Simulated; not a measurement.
GeH4O: molecular dynamics (part 1 of 5)

The run: molecular dynamics of GeH4O. Method and program: RKS B3LYP/def2-SVP.

It belongs to a series of runs on one base structure; here: dynamics from the highest image of the converged band. Figures and captions count atoms from 1; the log counts them from 0 in places.

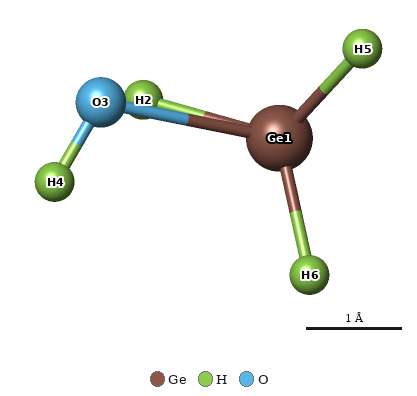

Figure 1. The input geometry (ball-and-stick view, seen on its broad side; atoms are numbered from 1 in the order of the input). Sticks mark near contacts. Bond lengths as drawn: Ge–H 1.55 to 1.62 Å, Ge–O 2.04 Å and H–O 0.97 Å.

The input
```yaml
crystal:
  periodic: [false, false, false]
  atoms:
    - { symbol: Ge, position_ang: [-0.220257, -0.004736, 0.310071] }
    - { symbol: H, position_ang: [0.901157, -0.031513, 1.480405] }
    - { symbol: O, position_ang: [1.819145, 0.013368, 0.406038] }
    - { symbol: H, position_ang: [2.152817, -0.896449, 0.32786] }
    - { symbol: H, position_ang: [-0.51819, 1.220164, -0.597219] }
    - { symbol: H, position_ang: [-0.550173, -1.252934, -0.564757] }
basis:
  gaussian: { orbitals: def2-SVP }
hamiltonian:
  xc: b3lyp
md:
  timestep: 0.5
  n_steps: 200
  ensemble: nve
  temperature: 300.0
  initial_velocities: maxwell_boltzmann
  seed: 4041
```

Machine: 1 thread of Arm Neoverse V1, 24 GiB of memory available, shared host.

Launched with:
```bash
dft run input.yaml --threads 1 --pin off --max-ram 2048MiB --backend cpu --events-out ev --progress --plain --runs-dir out
```

Log
```
Engine: dft, aarch64-unknown-linux-gnu
Functional definition: B3LYP
  parameter a0 = 0.2
  parameter ax = 0.72
  parameter ac = 0.81
  exchange = (1 - a0 - ax)*slater_x + ax*b88_x + a0*exact_x
  correlation = (1 - ac)*vwn_rpa_c + ac*lyp_c
705 factors; integrals over basis functions are off by at most 2.6e-4 eV
mean field evaluation 1: about -58615.1082 eV, gradient 5.5e1 eV
mean field evaluation 2: about -58567.7439 eV, gradient 1.5e2 eV
mean field evaluation 4: about -58620.5118 eV, gradient 7.0e0 eV
mean field evaluation 8: about -58620.6413 eV, gradient 1.4e-1 eV
mean field -58620.64135264 eV, -2154.2688352118 hartree, gradient 4.1e-5 eV, S^2 0.000000; 0 other end points of the search recorded, 0 dependent functions left out
the calculation of the forces begins
reference -58620.64155820 eV, -2154.2688427659 hartree; 22, 22 occupied and 44, 44 virtual orbitals, 705 factors
md step     0: t =     0.00 fs  T =   300.0 K  F+E_penalty+E_count = -58620.64135264 eV  E_kin = 0.155112 eV  conserved = -58620.48624065 eV  (24 SCF iters)
these checks for a lower state are left out or cut short: starts, cluster_reference, orbital_swaps, neighbouring_geometries, increment
705 factors; integrals over basis functions are off by at most 2.6e-4 eV
mean field evaluation 16: about -58620.6335 eV, gradient 9.2e-1 eV
mean field -58620.63917238 eV, -2154.2687550885 hartree, gradient 3.3e-5 eV, S^2 0.000000; 0 other end points of the search recorded, 0 dependent functions left out
the calculation of the forces begins
reference -58620.63937789 eV, -2154.2687626411 hartree; 22, 22 occupied and 44, 44 virtual orbitals, 705 factors
md step     1: t =     0.50 fs  T =   295.8 K  F+E_penalty+E_count = -58620.63917238 eV  E_kin = 0.152965 eV  conserved = -58620.48620728 eV  (24 SCF iters)
[... from here on the SCF iterations and repeated set-up lines of each step are left out, up to the last step ...]
md step     2: t =     1.00 fs  T =   284.7 K  F+E_penalty+E_count = -58620.63335487 eV  E_kin = 0.147209 eV  conserved = -58620.48614539 eV  (24 SCF iters)
md step     3: t =     1.50 fs  T =   268.4 K  F+E_penalty+E_count = -58620.62483424 eV  E_kin = 0.138764 eV  conserved = -58620.48607054 eV  (24 SCF iters)
md step     4: t =     2.00 fs  T =   249.1 K  F+E_penalty+E_count = -58620.61477082 eV  E_kin = 0.128774 eV  conserved = -58620.48599659 eV  (24 SCF iters)
md step     5: t =     2.50 fs  T =   229.0 K  F+E_penalty+E_count = -58620.60433341 eV  E_kin = 0.118401 eV  conserved = -58620.48593247 eV  (25 SCF iters)
md step     6: t =     3.00 fs  T =   210.2 K  F+E_penalty+E_count = -58620.59455759 eV  E_kin = 0.108677 eV  conserved = -58620.48588067 eV  (25 SCF iters)
md step     7: t =     3.50 fs  T =   194.3 K  F+E_penalty+E_count = -58620.58629874 eV  E_kin = 0.100459 eV  conserved = -58620.48583976 eV  (25 SCF iters)
md step     8: t =     4.00 fs  T =   182.7 K  F+E_penalty+E_count = -58620.58024545 eV  E_kin = 0.094438 eV  conserved = -58620.48580791 eV  (25 SCF iters)
md step     9: t =     4.50 fs  T =   176.3 K  F+E_penalty+E_count = -58620.57694073 eV  E_kin = 0.091155 eV  conserved = -58620.48578524 eV  (26 SCF iters)
md step    10: t =     5.00 fs  T =   176.0 K  F+E_penalty+E_count = -58620.57677597 eV  E_kin = 0.091002 eV  conserved = -58620.48577372 eV  (26 SCF iters)
md step    11: t =     5.50 fs  T =   182.2 K  F+E_penalty+E_count = -58620.57995696 eV  E_kin = 0.094181 eV  conserved = -58620.48577560 eV  (26 SCF iters)
md step    12: t =     6.00 fs  T =   194.7 K  F+E_penalty+E_count = -58620.58646880 eV  E_kin = 0.100678 eV  conserved = -58620.48579091 eV  (26 SCF iters)
md step    13: t =     6.50 fs  T =   213.3 K  F+E_penalty+E_count = -58620.59607632 eV  E_kin = 0.110261 eV  conserved = -58620.48581563 eV  (26 SCF iters)
md step    14: t =     7.00 fs  T =   237.0 K  F+E_penalty+E_count = -58620.60838869 eV  E_kin = 0.122547 eV  conserved = -58620.48584174 eV  (26 SCF iters)
md step    15: t =     7.50 fs  T =   265.2 K  F+E_penalty+E_count = -58620.62299531 eV  E_kin = 0.137138 eV  conserved = -58620.48585694 eV  (25 SCF iters)
md step    16: t =     8.00 fs  T =   297.5 K  F+E_penalty+E_count = -58620.63966306 eV  E_kin = 0.153815 eV  conserved = -58620.48584813 eV  (24 SCF iters)
md step    17: t =     8.50 fs  T =   334.1 K  F+E_penalty+E_count = -58620.65855277 eV  E_kin = 0.172749 eV  conserved = -58620.48580391 eV  (24 SCF iters)
md step    18: t =     9.00 fs  T =   376.5 K  F+E_penalty+E_count = -58620.68039987 eV  E_kin = 0.194679 eV  conserved = -58620.48572081 eV  (24 SCF iters)
md step    19: t =     9.50 fs  T =   427.4 K  F+E_penalty+E_count = -58620.70658167 eV  E_kin = 0.220975 eV  conserved = -58620.48560694 eV  (26 SCF iters)
md step    20: t =    10.00 fs  T =   490.3 K  F+E_penalty+E_count = -58620.73900561 eV  E_kin = 0.253516 eV  conserved = -58620.48548948 eV  (24 SCF iters)
md step    21: t =    10.50 fs  T =   569.2 K  F+E_penalty+E_count = -58620.77973960 eV  E_kin = 0.294322 eV  conserved = -58620.48541803 eV  (24 SCF iters)
md step    22: t =    11.00 fs  T =   666.9 K  F+E_penalty+E_count = -58620.83031185 eV  E_kin = 0.344836 eV  conserved = -58620.48547583 eV  (24 SCF iters)
md step    23: t =    11.50 fs  T =   782.9 K  F+E_penalty+E_count = -58620.89056427 eV  E_kin = 0.404778 eV  conserved = -58620.48578674 eV  (24 SCF iters)
md step    24: t =    12.00 fs  T =   910.0 K  F+E_penalty+E_count = -58620.95700398 eV  E_kin = 0.470508 eV  conserved = -58620.48649616 eV  (24 SCF iters)
md step    25: t =    12.50 fs  T =  1031.6 K  F+E_penalty+E_count = -58621.02102892 eV  E_kin = 0.533369 eV  conserved = -58620.48765973 eV  (24 SCF iters)
md step    26: t =    13.00 fs  T =  1121.4 K  F+E_penalty+E_count = -58621.06876821 eV  E_kin = 0.579808 eV  conserved = -58620.48896021 eV  (24 SCF iters)
md step    27: t =    13.50 fs  T =  1154.8 K  F+E_penalty+E_count = -58621.08648164 eV  E_kin = 0.597092 eV  conserved = -58620.48939002 eV  (24 SCF iters)
md step    28: t =    14.00 fs  T =  1136.1 K  F+E_penalty+E_count = -58621.07505569 eV  E_kin = 0.587407 eV  conserved = -58620.48764885 eV  (24 SCF iters)
md step    29: t =    14.50 fs  T =  1125.4 K  F+E_penalty+E_count = -58621.06600660 eV  E_kin = 0.581887 eV  conserved = -58620.48411963 eV  (24 SCF iters)
md step    30: t =    15.00 fs  T =  1217.9 K  F+E_penalty+E_count = -58621.11196249 eV  E_kin = 0.629709 eV  conserved = -58620.48225370 eV  (24 SCF iters)
md step    31: t =    15.50 fs  T =  1457.1 K  F+E_penalty+E_count = -58621.23823397 eV  E_kin = 0.753383 eV  conserved = -58620.48485059 eV  (24 SCF iters)
md step    32: t =    16.00 fs  T =  1774.2 K  F+E_penalty+E_count = -58621.40695859 eV  E_kin = 0.917321 eV  conserved = -58620.48963725 eV  (24 SCF iters)
md step    33: t =    16.50 fs  T =  2041.5 K  F+E_penalty+E_count = -58621.54809908 eV  E_kin = 1.055551 eV  conserved = -58620.49254772 eV  (24 SCF iters)
md step    34: t =    17.00 fs  T =  2172.9 K  F+E_penalty+E_count = -58621.61595962 eV  E_kin = 1.123491 eV  conserved = -58620.49246827 eV  (24 SCF iters)
md step    35: t =    17.50 fs  T =  2161.1 K  F+E_penalty+E_count = -58621.60806340 eV  E_kin = 1.117400 eV  conserved = -58620.49066301 eV  (24 SCF iters)
md step    36: t =    18.00 fs  T =  2051.7 K  F+E_penalty+E_count = -58621.54931404 eV  E_kin = 1.060801 eV  conserved = -58620.48851333 eV  (24 SCF iters)
md step    37: t =    18.50 fs  T =  1905.2 K  F+E_penalty+E_count = -58621.47175578 eV  E_kin = 0.985040 eV  conserved = -58620.48671627 eV  (24 SCF iters)
md step    38: t =    19.00 fs  T =  1775.1 K  F+E_penalty+E_count = -58621.40327868 eV  E_kin = 0.917820 eV  conserved = -58620.48545882 eV  (24 SCF iters)
md step    39: t =    19.50 fs  T =  1700.6 K  F+E_penalty+E_count = -58621.36397076 eV  E_kin = 0.879253 eV  conserved = -58620.48471764 eV  (24 SCF iters)
md step    40: t =    20.00 fs  T =  1704.9 K  F+E_penalty+E_count = -58621.36595877 eV  E_kin = 0.881523 eV  conserved = -58620.48443600 eV  (24 SCF iters)
md step    41: t =    20.50 fs  T =  1797.5 K  F+E_penalty+E_count = -58621.41401112 eV  E_kin = 0.929405 eV  conserved = -58620.48460594 eV  (25 SCF iters)
md step    42: t =    21.00 fs  T =  1973.3 K  F+E_penalty+E_count = -58621.50556184 eV  E_kin = 1.020260 eV  conserved = -58620.48530141 eV  (24 SCF iters)
md step    43: t =    21.50 fs  T =  2210.6 K  F+E_penalty+E_count = -58621.62962306 eV  E_kin = 1.142958 eV  conserved = -58620.48666469 eV  (24 SCF iters)
md step    44: t =    22.00 fs  T =  2468.0 K  F+E_penalty+E_count = -58621.76486604 eV  E_kin = 1.276070 eV  conserved = -58620.48879632 eV  (24 SCF iters)
md step    45: t =    22.50 fs  T =  2683.2 K  F+E_penalty+E_count = -58621.87874423 eV  E_kin = 1.387314 eV  conserved = -58620.49143049 eV  (23 SCF iters)
md step    46: t =    23.00 fs  T =  2783.7 K  F+E_penalty+E_count = -58621.93263949 eV  E_kin = 1.439269 eV  conserved = -58620.49337072 eV  (23 SCF iters)
md step    47: t =    23.50 fs  T =  2723.7 K  F+E_penalty+E_count = -58621.90063174 eV  E_kin = 1.408276 eV  conserved = -58620.49235601 eV  (23 SCF iters)
md step    48: t =    24.00 fs  T =  2541.0 K  F+E_penalty+E_count = -58621.80101341 eV  E_kin = 1.313785 eV  conserved = -58620.48722882 eV  (23 SCF iters)
md step    49: t =    24.50 fs  T =  2370.9 K  F+E_penalty+E_count = -58621.70769729 eV  E_kin = 1.225849 eV  conserved = -58620.48184870 eV  (23 SCF iters)
md step    50: t =    25.00 fs  T =  2343.9 K  F+E_penalty+E_count = -58621.69428839 eV  E_kin = 1.211878 eV  conserved = -58620.48241058 eV  (23 SCF iters)
md step    51: t =    25.50 fs  T =  2447.6 K  F+E_penalty+E_count = -58621.75350702 eV  E_kin = 1.265533 eV  conserved = -58620.48797439 eV  (23 SCF iters)
md step    52: t =    26.00 fs  T =  2546.6 K  F+E_penalty+E_count = -58621.80882392 eV  E_kin = 1.316675 eV  conserved = -58620.49214850 eV  (23 SCF iters)
md step    53: t =    26.50 fs  T =  2526.5 K  F+E_penalty+E_count = -58621.79865025 eV  E_kin = 1.306327 eV  conserved = -58620.49232314 eV  (23 SCF iters)
md step    54: t =    27.00 fs  T =  2372.3 K  F+E_penalty+E_count = -58621.71674222 eV  E_kin = 1.226577 eV  conserved = -58620.49016533 eV  (23 SCF iters)
md step    55: t =    27.50 fs  T =  2137.6 K  F+E_penalty+E_count = -58621.59292867 eV  E_kin = 1.105212 eV  conserved = -58620.48771632 eV  (23 SCF iters)
md step    56: t =    28.00 fs  T =  1891.5 K  F+E_penalty+E_count = -58621.46384848 eV  E_kin = 0.977958 eV  conserved = -58620.48589066 eV  (24 SCF iters)
md step    57: t =    28.50 fs  T =  1689.0 K  F+E_penalty+E_count = -58621.35808453 eV  E_kin = 0.873285 eV  conserved = -58620.48479938 eV  (24 SCF iters)
md step    58: t =    29.00 fs  T =  1564.8 K  F+E_penalty+E_count = -58621.29333083 eV  E_kin = 0.809049 eV  conserved = -58620.48428142 eV  (24 SCF iters)
md step    59: t =    29.50 fs  T =  1535.7 K  F+E_penalty+E_count = -58621.27819864 eV  E_kin = 0.794002 eV  conserved = -58620.48419656 eV  (23 SCF iters)
md step    60: t =    30.00 fs  T =  1604.4 K  F+E_penalty+E_count = -58621.31409237 eV  E_kin = 0.829558 eV  conserved = -58620.48453475 eV  (24 SCF iters)
md step    61: t =    30.50 fs  T =  1759.8 K  F+E_penalty+E_count = -58621.39532577 eV  E_kin = 0.909892 eV  conserved = -58620.48543376 eV  (23 SCF iters)
md step    62: t =    31.00 fs  T =  1973.0 K  F+E_penalty+E_count = -58621.50721398 eV  E_kin = 1.020094 eV  conserved = -58620.48711988 eV  (24 SCF iters)
md step    63: t =    31.50 fs  T =  2192.3 K  F+E_penalty+E_count = -58621.62319403 eV  E_kin = 1.133492 eV  conserved = -58620.48970161 eV  (24 SCF iters)
md step    64: t =    32.00 fs  T =  2343.7 K  F+E_penalty+E_count = -58621.70445156 eV  E_kin = 1.211807 eV  conserved = -58620.49264470 eV  (24 SCF iters)
md step    65: t =    32.50 fs  T =  2351.7 K  F+E_penalty+E_count = -58621.70994972 eV  E_kin = 1.215932 eV  conserved = -58620.49401750 eV  (23 SCF iters)
md step    66: t =    33.00 fs  T =  2195.7 K  F+E_penalty+E_count = -58621.62618715 eV  E_kin = 1.135264 eV  conserved = -58620.49092322 eV  (24 SCF iters)
md step    67: t =    33.50 fs  T =  1975.9 K  F+E_penalty+E_count = -58621.50535567 eV  E_kin = 1.021626 eV  conserved = -58620.48372939 eV  (24 SCF iters)
md step    68: t =    34.00 fs  T =  1880.0 K  F+E_penalty+E_count = -58621.45182472 eV  E_kin = 0.972036 eV  conserved = -58620.47978847 eV  (24 SCF iters)
md step    69: t =    34.50 fs  T =  2002.6 K  F+E_penalty+E_count = -58621.51978278 eV  E_kin = 1.035408 eV  conserved = -58620.48437462 eV  (24 SCF iters)
md step    70: t =    35.00 fs  T =  2231.9 K  F+E_penalty+E_count = -58621.64542997 eV  E_kin = 1.153961 eV  conserved = -58620.49146883 eV  (23 SCF iters)
md step    71: t =    35.50 fs  T =  2380.6 K  F+E_penalty+E_count = -58621.72493932 eV  E_kin = 1.230870 eV  conserved = -58620.49406898 eV  (23 SCF iters)
md step    72: t =    36.00 fs  T =  2360.9 K  F+E_penalty+E_count = -58621.71298641 eV  E_kin = 1.220654 eV  conserved = -58620.49233238 eV  (23 SCF iters)
md step    73: t =    36.50 fs  T =  2203.8 K  F+E_penalty+E_count = -58621.62875225 eV  E_kin = 1.139450 eV  conserved = -58620.48930267 eV  (23 SCF iters)
md step    74: t =    37.00 fs  T =  1988.6 K  F+E_penalty+E_count = -58621.51502945 eV  E_kin = 1.028189 eV  conserved = -58620.48684001 eV  (24 SCF iters)
md step    75: t =    37.50 fs  T =  1786.9 K  F+E_penalty+E_count = -58621.40922494 eV  E_kin = 0.923879 eV  conserved = -58620.48534546 eV  (24 SCF iters)
md step    76: t =    38.00 fs  T =  1645.2 K  F+E_penalty+E_count = -58621.33523814 eV  E_kin = 0.850635 eV  conserved = -58620.48460270 eV  (24 SCF iters)
md step    77: t =    38.50 fs  T =  1588.0 K  F+E_penalty+E_count = -58621.30544619 eV  E_kin = 0.821085 eV  conserved = -58620.48436085 eV  (23 SCF iters)
md step    78: t =    39.00 fs  T =  1623.6 K  F+E_penalty+E_count = -58621.32399703 eV  E_kin = 0.839454 eV  conserved = -58620.48454311 eV  (24 SCF iters)
md step    79: t =    39.50 fs  T =  1745.7 K  F+E_penalty+E_count = -58621.38787392 eV  E_kin = 0.902618 eV  conserved = -58620.48525628 eV  (24 SCF iters)
md step    80: t =    40.00 fs  T =  1931.6 K  F+E_penalty+E_count = -58621.48540988 eV  E_kin = 0.998702 eV  conserved = -58620.48670791 eV  (24 SCF iters)
md step    81: t =    40.50 fs  T =  2136.3 K  F+E_penalty+E_count = -58621.59358183 eV  E_kin = 1.104571 eV  conserved = -58620.48901126 eV  (24 SCF iters)
md step    82: t =    41.00 fs  T =  2292.9 K  F+E_penalty+E_count = -58621.67727260 eV  E_kin = 1.185510 eV  conserved = -58620.49176278 eV  (24 SCF iters)
md step    83: t =    41.50 fs  T =  2327.6 K  F+E_penalty+E_count = -58621.69689320 eV  E_kin = 1.203452 eV  conserved = -58620.49344153 eV  (24 SCF iters)
md step    84: t =    42.00 fs  T =  2205.6 K  F+E_penalty+E_count = -58621.63200858 eV  E_kin = 1.140400 eV  conserved = -58620.49160892 eV  (24 SCF iters)
md step    85: t =    42.50 fs  T =  1989.4 K  F+E_penalty+E_count = -58621.51446520 eV  E_kin = 1.028574 eV  conserved = -58620.48589071 eV  (24 SCF iters)
md step    86: t =    43.00 fs  T =  1830.4 K  F+E_penalty+E_count = -58621.42781595 eV  E_kin = 0.946393 eV  conserved = -58620.48142289 eV  (24 SCF iters)
md step    87: t =    43.50 fs  T =  1839.2 K  F+E_penalty+E_count = -58621.43449557 eV  E_kin = 0.950925 eV  conserved = -58620.48357023 eV  (24 SCF iters)
md step    88: t =    44.00 fs  T =  1965.9 K  F+E_penalty+E_count = -58621.50576507 eV  E_kin = 1.016469 eV  conserved = -58620.48929565 eV  (24 SCF iters)
md step    89: t =    44.50 fs  T =  2065.3 K  F+E_penalty+E_count = -58621.56030947 eV  E_kin = 1.067841 eV  conserved = -58620.49246825 eV  (23 SCF iters)
md step    90: t =    45.00 fs  T =  2042.0 K  F+E_penalty+E_count = -58621.54773513 eV  E_kin = 1.055808 eV  conserved = -58620.49192737 eV  (23 SCF iters)
md step    91: t =    45.50 fs  T =  1897.2 K  F+E_penalty+E_count = -58621.47070807 eV  E_kin = 0.980939 eV  conserved = -58620.48976920 eV  (23 SCF iters)
md step    92: t =    46.00 fs  T =  1684.5 K  F+E_penalty+E_count = -58621.35864889 eV  E_kin = 0.870978 eV  conserved = -58620.48767082 eV  (24 SCF iters)
md step    93: t =    46.50 fs  T =  1463.4 K  F+E_penalty+E_count = -58621.24279660 eV  E_kin = 0.756652 eV  conserved = -58620.48614426 eV  (24 SCF iters)
md step    94: t =    47.00 fs  T =  1280.1 K  F+E_penalty+E_count = -58621.14702089 eV  E_kin = 0.661881 eV  conserved = -58620.48513993 eV  (24 SCF iters)
md step    95: t =    47.50 fs  T =  1166.2 K  F+E_penalty+E_count = -58621.08749031 eV  E_kin = 0.602956 eV  conserved = -58620.48453417 eV  (24 SCF iters)
md step    96: t =    48.00 fs  T =  1140.6 K  F+E_penalty+E_count = -58621.07405218 eV  E_kin = 0.589759 eV  conserved = -58620.48429361 eV  (24 SCF iters)
md step    97: t =    48.50 fs  T =  1210.8 K  F+E_penalty+E_count = -58621.11051859 eV  E_kin = 0.626027 eV  conserved = -58620.48449164 eV  (24 SCF iters)
md step    98: t =    49.00 fs  T =  1369.8 K  F+E_penalty+E_count = -58621.19349341 eV  E_kin = 0.708216 eV  conserved = -58620.48527758 eV  (24 SCF iters)
md step    99: t =    49.50 fs  T =  1592.4 K  F+E_penalty+E_count = -58621.31017854 eV  E_kin = 0.823354 eV  conserved = -58620.48682452 eV  (24 SCF iters)
md step   100: t =    50.00 fs  T =  1831.5 K  F+E_penalty+E_count = -58621.43614802 eV  E_kin = 0.946982 eV  conserved = -58620.48916627 eV  (24 SCF iters)
md step   101: t =    50.50 fs  T =  2019.1 K  F+E_penalty+E_count = -58621.53577301 eV  E_kin = 1.043966 eV  conserved = -58620.49180654 eV  (23 SCF iters)
md step   102: t =    51.00 fs  T =  2084.8 K  F+E_penalty+E_count = -58621.57110503 eV  E_kin = 1.077918 eV  conserved = -58620.49318715 eV  (24 SCF iters)
md step   103: t =    51.50 fs  T =  2001.2 K  F+E_penalty+E_count = -58621.52571818 eV  E_kin = 1.034691 eV  conserved = -58620.49102698 eV  (23 SCF iters)
md step   104: t =    52.00 fs  T =  1837.2 K  F+E_penalty+E_count = -58621.43521535 eV  E_kin = 0.949896 eV  conserved = -58620.48531890 eV  (23 SCF iters)
md step   105: t =    52.50 fs  T =  1741.4 K  F+E_penalty+E_count = -58621.38169253 eV  E_kin = 0.900379 eV  conserved = -58620.48131350 eV  (25 SCF iters)
md step   106: t =    53.00 fs  T =  1810.8 K  F+E_penalty+E_count = -58621.42012983 eV  E_kin = 0.936261 eV  conserved = -58620.48386842 eV  (23 SCF iters)
md step   107: t =    53.50 fs  T =  1984.0 K  F+E_penalty+E_count = -58621.51540506 eV  E_kin = 1.025806 eV  conserved = -58620.48959903 eV  (24 SCF iters)
md step   108: t =    54.00 fs  T =  2114.2 K  F+E_penalty+E_count = -58621.58572076 eV  E_kin = 1.093108 eV  conserved = -58620.49261286 eV  (24 SCF iters)
md step   109: t =    54.50 fs  T =  2110.4 K  F+E_penalty+E_count = -58621.58314187 eV  E_kin = 1.091178 eV  conserved = -58620.49196363 eV  (24 SCF iters)
md step   110: t =    55.00 fs  T =  1977.9 K  F+E_penalty+E_count = -58621.51240183 eV  E_kin = 1.022662 eV  conserved = -58620.48974024 eV  (24 SCF iters)
md step   111: t =    55.50 fs  T =  1773.0 K  F+E_penalty+E_count = -58621.40427661 eV  E_kin = 0.916691 eV  conserved = -58620.48758601 eV  (24 SCF iters)
md step   112: t =    56.00 fs  T =  1556.9 K  F+E_penalty+E_count = -58621.29103644 eV  E_kin = 0.805003 eV  conserved = -58620.48603364 eV  (24 SCF iters)
```

The B3LYP/def2-SVP dynamics run behind this (6 atoms in its input) took 5 min of wall time on one thread of Arm Neoverse V1. The machine was shared, so the time is rough. The program was a development build.
